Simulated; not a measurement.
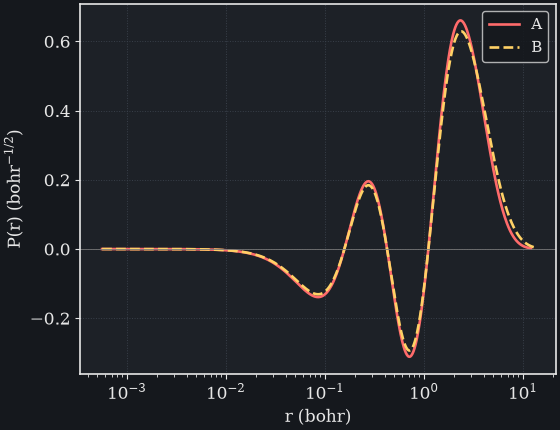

Two charge states of thorium were computed: Th in [Rn] 6d2 7s2 (open shells shared over both j by 2j + 1); Th⁺ in [Rn] 6d2 7s1 (open shells shared over both j by 2j + 1). The calculation used the in-house radial solver at this level: Dirac Kohn-Sham, PBE, spin-unpolarised, spherical densities, point nucleus.

The plot shows P(r) = r R(r) of the 6d3/2 orbital in both runs (large components where relativistic).

> Which curve belongs to which run?

A is Th⁺ in [Rn] 6d2 7s1 (open shells shared over both j by 2j + 1) (⟨r⟩ = 2.86 bohr, eigenvalue −8.99 eV); B is Th in [Rn] 6d2 7s2 (open shells shared over both j by 2j + 1) (⟨r⟩ = 3.06 bohr, eigenvalue −3.40 eV). Fewer electrons screen less, so the orbital shrinks.

Run times: two timed runs behind this took 0.23 s of wall time each, on one thread (processor not recorded).
